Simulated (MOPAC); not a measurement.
## Geometry relaxation of SiH$_{3}$Br (charge +1) (part 1 of 2)

System: SiH$_{3}$Br, charge +1, multiplicity 2.
Method: PM6-D3, unrestricted, dispersion D3 (MOPAC 23.2.5).

The geometry was optimised with PM6-D3.

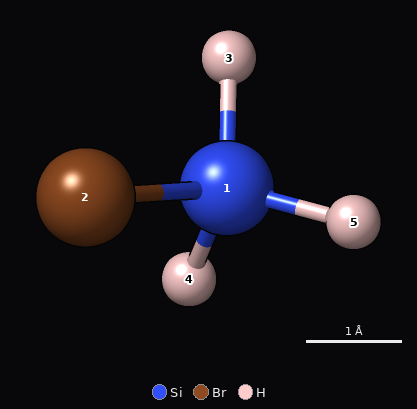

**Figure 1.** The input geometry (ball-and-stick view, seen at a tilt; atoms are numbered from 1 in the order of the input). Bond lengths as drawn: Br–Si 2.23 Å and H–Si 1.48 Å.

**Input file (brh3si.mop)**
```
DOUBLET UHF CYCLES=300 CHARGE=1 GNORM=0.05 DISP PM6-D3 AUX(PRECISION=6) THREADS=1
BrH3Si optimise

Si    -0.179538 1     0.063191 1    -0.057796 1
Br     1.828589 1    -0.705439 1     0.542660 1
H     -1.112887 1    -0.092050 1     1.079067 1
H     -0.663353 1    -0.714037 1    -1.219441 1
H     -0.058228 1     1.491841 1    -0.420886 1
```

Machine: 1 thread of Arm Neoverse N1, 54 GiB of memory available, shared host.

Launched with:
```bash
mopac brh3si.mop
```

**What the program printed**
```
MOPAC v23.2.5
PM6-D3 CALCULATION RESULTS

 *  PM6-D3     - CORRECT DISPERSION USING D3 METHOD
 *  DOUBLET    - SPIN STATE DEFINED AS A DOUBLET
 *  UHF        - UNRESTRICTED HARTREE-FOCK CALCULATION
 *
 *
 *
 *                 CHARGE ON SYSTEM = +1
 *
 *
 *
 *  THREADS=1  - MULTI-THREADING NOT USED
 *  CYCLES=    - DO A MAXIMUM OF 300 STEPS
 *  GNORM      - EXIT WHEN GRADIENT NORM DROPS BELOW 0.050
 *  AUX        - OUTPUT AUXILIARY INFORMATION
 *  DISP       - PRINT DISPERSION AND HYDROGEN BOND ENERGIES
DOUBLET UHF CYCLES=300 CHARGE=1 GNORM=0.05 DISP PM6-D3 AUX(PRECISION=6) THREADS=1
 BrH3Si optimise

   ATOM   CHEMICAL          X               Y               Z
  NUMBER   SYMBOL      (ANGSTROMS)     (ANGSTROMS)     (ANGSTROMS)

     1      Si         -0.17953800  *   0.06319100  *  -0.05779600  *
     2      Br          1.82858900  *  -0.70543900  *   0.54266000  *
     3       H         -1.11288700  *  -0.09205000  *   1.07906700  *
     4       H         -0.66335300  *  -0.71403700  *  -1.21944100  *
     5       H         -0.05822800  *   1.49184100  *  -0.42088600  *

          CARTESIAN COORDINATES

    NO.       ATOM           X           Y           Z

     1        Si         -0.1795      0.0632     -0.0578
     2        Br          1.8286     -0.7054      0.5427
     3         H         -1.1129     -0.0920      1.0791
     4         H         -0.6634     -0.7140     -1.2194
     5         H         -0.0582      1.4918     -0.4209

           Empirical Formula: H3 Si Br  =     5 atoms

      MOLECULAR POINT GROUP   :   C3v

 DOUBLET STATE CALCULATION

          UHF CALCULATION, NO. OF ALPHA ELECTRONS =    7
                           NO. OF BETA  ELECTRONS =    6

          Geometry optimization using EF

          DIAGONAL MATRIX USED AS START HESSIAN
```

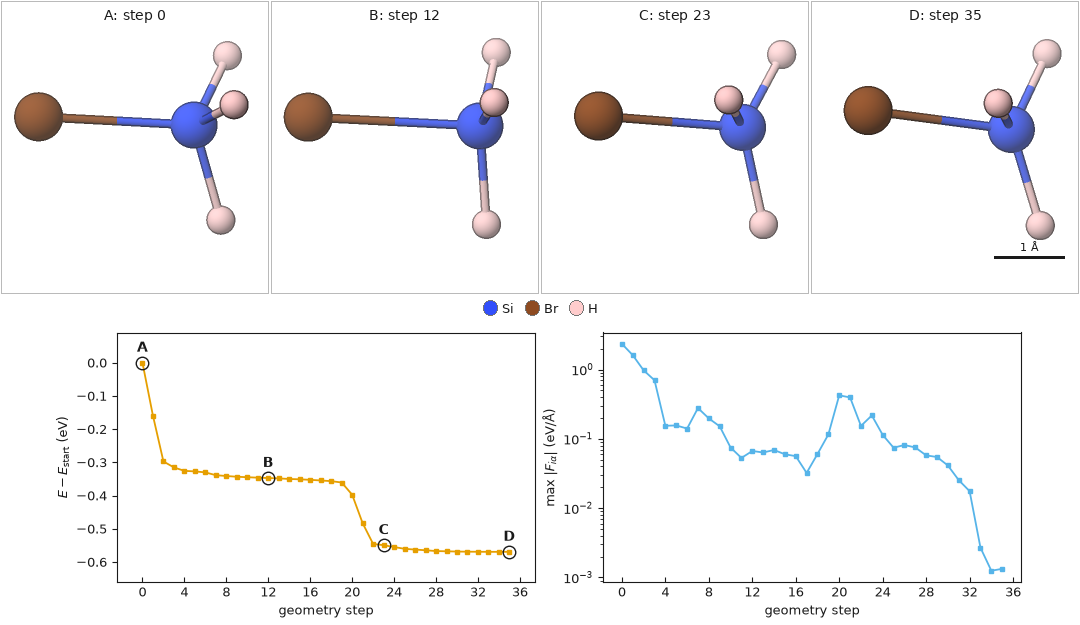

**Figure 2.** Frames of the relaxation (ball-and-stick view, seen at a tilt) above the curves, on which the letters mark them (steps are counted from 0).

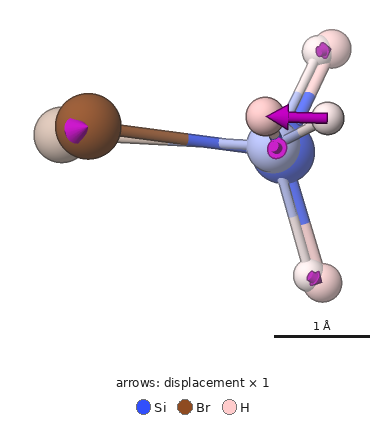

**Figure 3.** Start (faint) and end (solid) with the displacements as pink arrows, at true length (ball-and-stick view, seen at a tilt). The two geometries are laid on each other by the best rigid fit. H5 moves most after the best rigid fit: 0.66 Å. Largest moves by element: H 0.66 Å, Br 0.52 Å, Si 0.27 Å. Among the contacts that change: Si1–H5 1.479 → 1.609 Å, Si1–H3 1.479 → 1.459 Å, Si1–Br2 2.232 → 2.218 Å. Among the angles that change: Br2–Si1–H5 109.0° → 61.0°, H3–Si1–H4 110.0° → 120.4°, Br2–Si1–H3 109.0° → 116.1°. Over 35 geometry steps the energy falls by 0.569 eV. Largest force component: 2.3 eV/Å at the start, 0.0013 eV/Å at the end. (Atoms are counted from 1 in the order of the input.)

```
 CYCLE:     1 TIME:   0.031 TIME LEFT:  2.00D  GRAD.:    63.510 HEAT:  218.0992
 CYCLE:     2 TIME:   0.008 TIME LEFT:  2.00D  GRAD.:    44.095 HEAT:  214.4228
 CYCLE:     3 TIME:   0.000 TIME LEFT:  2.00D  GRAD.:    31.010 HEAT:  211.2448
 CYCLE:     4 TIME:   0.008 TIME LEFT:  2.00D  GRAD.:    21.000 HEAT:  210.8327
 CYCLE:     5 TIME:   0.000 TIME LEFT:  2.00D  GRAD.:     7.066 HEAT:  210.5927
 CYCLE:     6 TIME:   0.000 TIME LEFT:  2.00D  GRAD.:     6.468 HEAT:  210.5560
 CYCLE:     7 TIME:   0.008 TIME LEFT:  2.00D  GRAD.:     6.925 HEAT:  210.4863
 CYCLE:     8 TIME:   0.000 TIME LEFT:  2.00D  GRAD.:     8.782 HEAT:  210.2920
 CYCLE:     9 TIME:   0.008 TIME LEFT:  2.00D  GRAD.:     5.793 HEAT:  210.2357
 CYCLE:    10 TIME:   0.000 TIME LEFT:  2.00D  GRAD.:     6.337 HEAT:  210.1847
 CYCLE:    11 TIME:   0.000 TIME LEFT:  2.00D  GRAD.:     3.398 HEAT:  210.1516
 CYCLE:    12 TIME:   0.008 TIME LEFT:  2.00D  GRAD.:     2.625 HEAT:  210.1203
 CYCLE:    13 TIME:   0.000 TIME LEFT:  2.00D  GRAD.:     3.052 HEAT:  210.0946
 CYCLE:    14 TIME:   0.008 TIME LEFT:  2.00D  GRAD.:     2.965 HEAT:  210.0696
 CYCLE:    15 TIME:   0.000 TIME LEFT:  2.00D  GRAD.:     2.918 HEAT:  210.0290
 CYCLE:    16 TIME:   0.008 TIME LEFT:  2.00D  GRAD.:     2.765 HEAT:  210.0060
 CYCLE:    17 TIME:   0.000 TIME LEFT:  2.00D  GRAD.:     2.431 HEAT:  209.9704
 CYCLE:    18 TIME:   0.008 TIME LEFT:  2.00D  GRAD.:     1.555 HEAT:  209.9260
 CYCLE:    19 TIME:   0.000 TIME LEFT:  2.00D  GRAD.:     2.443 HEAT:  209.8787
 CYCLE:    20 TIME:   0.008 TIME LEFT:  2.00D  GRAD.:     5.314 HEAT:  209.7842
 CYCLE:    21 TIME:   0.008 TIME LEFT:  2.00D  GRAD.:    15.746 HEAT:  208.9381
 CYCLE:    22 TIME:   0.000 TIME LEFT:  2.00D  GRAD.:    17.940 HEAT:  206.9588
 CYCLE:    23 TIME:   0.008 TIME LEFT:  2.00D  GRAD.:     9.010 HEAT:  205.5201
 CYCLE:    24 TIME:   0.016 TIME LEFT:  2.00D  GRAD.:     9.908 HEAT:  205.4313
 CYCLE:    25 TIME:   0.000 TIME LEFT:  2.00D  GRAD.:     5.731 HEAT:  205.3051
 CYCLE:    26 TIME:   0.000 TIME LEFT:  2.00D  GRAD.:     3.675 HEAT:  205.1800
 CYCLE:    27 TIME:   0.008 TIME LEFT:  2.00D  GRAD.:     4.285 HEAT:  205.1273
 CYCLE:    28 TIME:   0.000 TIME LEFT:  2.00D  GRAD.:     3.854 HEAT:  205.0807
 CYCLE:    29 TIME:   0.008 TIME LEFT:  2.00D  GRAD.:     2.954 HEAT:  205.0245
 CYCLE:    30 TIME:   0.000 TIME LEFT:  2.00D  GRAD.:     2.410 HEAT:  205.0079
 CYCLE:    31 TIME:   0.008 TIME LEFT:  2.00D  GRAD.:     1.601 HEAT:  204.9903
 CYCLE:    32 TIME:   0.000 TIME LEFT:  2.00D  GRAD.:     1.116 HEAT:  204.9809
 CYCLE:    33 TIME:   0.008 TIME LEFT:  2.00D  GRAD.:     0.802 HEAT:  204.9754
 CYCLE:    34 TIME:   0.000 TIME LEFT:  2.00D  GRAD.:     0.108 HEAT:  204.9709
 CYCLE:    35 TIME:   0.000 TIME LEFT:  2.00D  GRAD.:     0.066 HEAT:  204.9709
 CYCLE:    36 TIME:   0.008 TIME LEFT:  2.00D  GRAD.:     0.042 HEAT:  204.9709

     GRADIENT =  0.04196 IS LESS THAN CUTOFF =  0.05000

 -------------------------------------------------------------------------------
 DOUBLET UHF CYCLES=300 CHARGE=1 GNORM=0.05 DISP PM6-D3 AUX(PRECISION=6) THREADS=1
 BrH3Si optimise

     GEOMETRY OPTIMISED USING EIGENVECTOR FOLLOWING (EF).
     SCF FIELD WAS ACHIEVED

                              PM6-D3 CALCULATION

          FINAL HEAT OF FORMATION =        204.97092 KCAL/MOL =     857.59834 KJ/MOL

          TOTAL ENERGY            =      -7675.78198 KCAL/MOL = ELECTRONIC ENERGY + CORE-CORE REPULSION
          ENERGY OF ATOMS         =       7881.35523 KCAL/MOL
                              SUM =        205.57325 KCAL/MOL
          DISPERSION ENERGY       =         -0.60233 KCAL/MOL
                              SUM =        204.97092 KCAL/MOL = FINAL HEAT OF FORMATION

          TOTAL ENERGY            =       -332.85341 EV
          ELECTRONIC ENERGY       =       -658.22365 EV
          CORE-CORE REPULSION     =        325.37024 EV
          COSMO AREA              =        101.85 SQUARE ANGSTROMS
          COSMO VOLUME            =         90.26 CUBIC ANGSTROMS

          GRADIENT NORM           =          0.04196          =       0.01877 PER ATOM
          IONIZATION POTENTIAL    =         15.154274 EV
          ALPHA SOMO LUMO (EV)    =        -15.154 -5.980
          BETA  SOMO LUMO (EV)    =        -16.007 -7.613
          NO. OF ALPHA ELECTRONS  =          7
          NO. OF BETA  ELECTRONS  =          6
          MOLECULAR WEIGHT        =        111.0132         POINT GROUP:  Cs

          MOLECULAR DIMENSIONS (Angstroms)

            Atom       Atom       Distance
            H     3   Br     2     3.14571
            H     4    H     5     2.39410
            H     4   Br     2     1.51722

          SCF CALCULATIONS        =         40

          WALL-CLOCK TIME         =      0.172 SECONDS
          COMPUTATION TIME        =      0.177 SECONDS

   ATOM   CHEMICAL          X               Y               Z
  NUMBER   SYMBOL      (ANGSTROMS)     (ANGSTROMS)     (ANGSTROMS)

     1      Si         -0.27868052  *  -0.08219107  *  -0.04155332  *
     2      Br          1.80436798  *  -0.60399372  *   0.51534357  *
     3       H         -1.21326932  *   0.09360641  *   1.06550974  *
     4       H         -0.74495732  *  -0.59118974  *  -1.32739980  *
     5       H          0.86276791  *   1.04752641  *  -0.14189117  *

                             CARTESIAN COORDINATES

   1   Si       -0.278680523    -0.082191073    -0.041553320
   2   Br        1.804367983    -0.603993722     0.515343574
   3    H       -1.213269323     0.093606414     1.065509743
   4    H       -0.744957316    -0.591189741    -1.327399799
   5    H        0.862767914     1.047526414    -0.141891166

           Empirical Formula: H3 Si Br  =     5 atoms

      MOLECULAR POINT GROUP   :   Cs

          ALPHA EIGENVALUES
 -33.26226 -24.77052 -19.59450 -17.81424 -17.22296 -16.26401 -15.15427  -5.97979
  -5.00018  -4.63497  -4.47527  -4.25006  -3.94296  -2.82638  -1.07144  -0.66027
 104.42528 104.56552 104.80082 105.63846 105.66015

           BETA EIGENVALUES
 -30.54943 -23.90353 -18.12708 -17.66372 -16.84980 -16.00722  -7.61325  -5.84018
  -4.80310  -4.61984  -4.43628  -4.23091  -3.76796  -2.20273  -0.99281  -0.63657
 105.84765 105.86546 106.43489 106.69581 106.93575

              NET ATOMIC CHARGES AND DIPOLE CONTRIBUTIONS

  ATOM NO.   TYPE          CHARGE      No. of ELECS.   s-Pop       p-Pop       d-Pop
    1         Si           0.830349        3.1697     1.17617     1.51251     0.48097
    2         Br           0.135459        6.8645     1.95389     4.90505     0.00559
    3          H          -0.012342        1.0123     1.01234
    4          H          -0.012346        1.0123     1.01235
    5          H           0.058879        0.9411     0.94112
 DIPOLE           X         Y         Z       TOTAL
 POINT-CHG.    -5.429     1.769    -1.569     5.921
 HYBRID         0.550    -0.288     0.190     0.649
 SUM           -4.879     1.481    -1.378     5.282

          ATOMIC ORBITAL ELECTRON POPULATIONS

     Atom    s        px        py        pz      x^2-y^2     xz        z^2       yz        xy
    1 Si   1.17617   0.50195   0.33726   0.67331   0.04250   0.18603   0.10047   0.03451   0.11746
    2 Br   1.95389   1.57134   1.47974   1.85398   0.00154   0.00106   0.00064   0.00052   0.00184
    3  H   1.01234
    4  H   1.01235
    5  H   0.94112

                    (SZ)    =    0.500000
                    (S**2)  =    0.755205

          ATOMIC ORBITAL SPIN POPULATIONS

    Atom   Total    s     px     py     pz   x^2-y^2  xz     z^2    yz     xy
         Atomic
    1 Si  0.1019  0.006 -0.006  0.051 -0.001  0.021 -0.001  0.006  0.004  0.022
    2 Br  0.6194  0.006  0.068  0.481  0.065  0.000 -0.000 -0.000 -0.000 -0.000
    3  H  0.0045  0.004
    4  H  0.0045  0.004
    5  H  0.2697  0.270

 *                    *
 * JOB ENDED NORMALLY *
 *                    *

 TOTAL JOB TIME:             0.17 SECONDS

 == MOPAC DONE ==
```

**Trajectory as extended XYZ (Å, eV, eV/Å), 36 frames, from step=0 to step=35**
```
5
Properties=species:S:1:pos:R:3:forces:R:3 step=0 energy=9.45768
Si   -0.1795    0.0632   -0.0578   -2.3476   0.3505  -0.3595
Br    1.8286   -0.7054    0.5427    0.9380  -0.1760   0.1659
H    -1.1129   -0.0921    1.0791    0.3157  -0.1155   0.1776
H    -0.6634   -0.7140   -1.2194    0.4084  -0.2450  -0.0505
H    -0.0582    1.4918   -0.4209    0.6855   0.1860   0.0664
5
Properties=species:S:1:pos:R:3:forces:R:3 step=1 energy=9.29825
Si   -0.2314    0.0814   -0.0798   -1.6108   0.3310   0.0820
Br    1.8556   -0.7155    0.5516    0.5371  -0.0682   0.0727
H    -1.1046   -0.0966    1.1056    0.2804  -0.1105   0.0300
H    -0.6542   -0.7249   -1.2202    0.2359  -0.3315  -0.2140
H    -0.0419    1.5007   -0.4102    0.5575   0.1792   0.0292
5
Properties=species:S:1:pos:R:3:forces:R:3 step=2 energy=9.16044
Si   -0.3515    0.1275   -0.0989   -0.1156  -0.2643  -0.9730
Br    1.9165   -0.7383    0.5690   -0.0996   0.1109  -0.0824
H    -1.0804   -0.1073    1.1258   -0.1879  -0.1208   0.3771
H    -0.6336   -0.7792   -1.2859    0.2031   0.3277   0.5996
H     0.0048    1.5254   -0.4193    0.2001  -0.0535   0.0786
5
Properties=species:S:1:pos:R:3:forces:R:3 step=3 energy=9.14257
Si   -0.3754    0.1346   -0.1289   -0.1605   0.0340   0.7008
Br    1.9280   -0.7426    0.5737   -0.1655   0.1262  -0.1048
H    -1.0785   -0.1181    1.1723    0.1716   0.0166  -0.4031
H    -0.6263   -0.7740   -1.2432    0.0097  -0.1309  -0.1504
H     0.0187    1.5315   -0.3914    0.1447  -0.0459  -0.0425
5
Properties=species:S:1:pos:R:3:forces:R:3 step=4 energy=9.13216
Si   -0.3673    0.1312   -0.1170   -0.0157   0.0676   0.0599
Br    1.9231   -0.7405    0.5713   -0.1332   0.1157  -0.0900
H    -1.0781   -0.1158    1.1411   -0.0477  -0.0580   0.0708
H    -0.6260   -0.7728   -1.2444    0.0421  -0.0720  -0.0443
H     0.0190    1.5276   -0.4002    0.1544  -0.0533   0.0037
5
Properties=species:S:1:pos:R:3:forces:R:3 step=5 energy=9.13057
Si   -0.3666    0.1321   -0.1158   -0.0634  -0.0595   0.0070
Br    1.9221   -0.7400    0.5709   -0.1283   0.1141  -0.0883
H    -1.0787   -0.1184    1.1451   -0.0235  -0.0398   0.0209
H    -0.6243   -0.7767   -1.2500    0.0590   0.0041   0.0544
H     0.0235    1.5246   -0.4017    0.1561  -0.0189   0.0060
```
